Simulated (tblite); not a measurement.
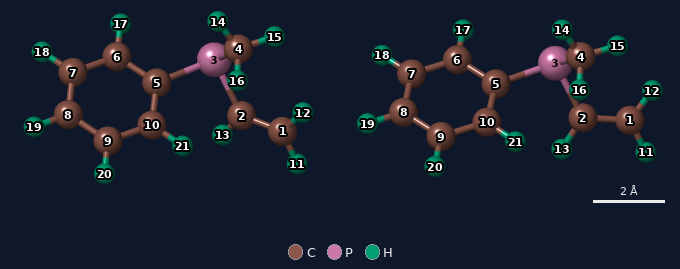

Two geometries of C₉H₁₁P, drawn at one scale. One is the start of a relaxation, the other its converged end. The picture is a ball-and-stick view, seen face on.

Level of theory: tblite 0.8.0, GFN2-xTB geometry optimisation, gas phase. 

**Which geometry has the lower energy?**

The left one is the relaxed one. Over 117 geometry steps the energy falls by 0.173 eV. The atom that moves furthest after the best rigid fit is H12 (1.26 Å). Largest moves by element: H 1.26 Å, C 0.65 Å, P 0.28 Å. Near-neighbour distances that change, for instance: C1–C2 1.350 → 1.324 Å, C4–H16 1.115 → 1.089 Å, C5–C6 1.412 → 1.389 Å, C2–H13 1.102 → 1.085 Å. Bond angles that change, for instance: P3–C2–H13 121.1° → 112.8°, C1–C2–P3 120.8° → 126.8°, C4–P3–C5 101.6° → 97.8°. Among other motions, torsion angles change about C2–P3 by about 40°. The run took 1 s on 1 thread of Arm Neoverse V1, with other jobs on the host.
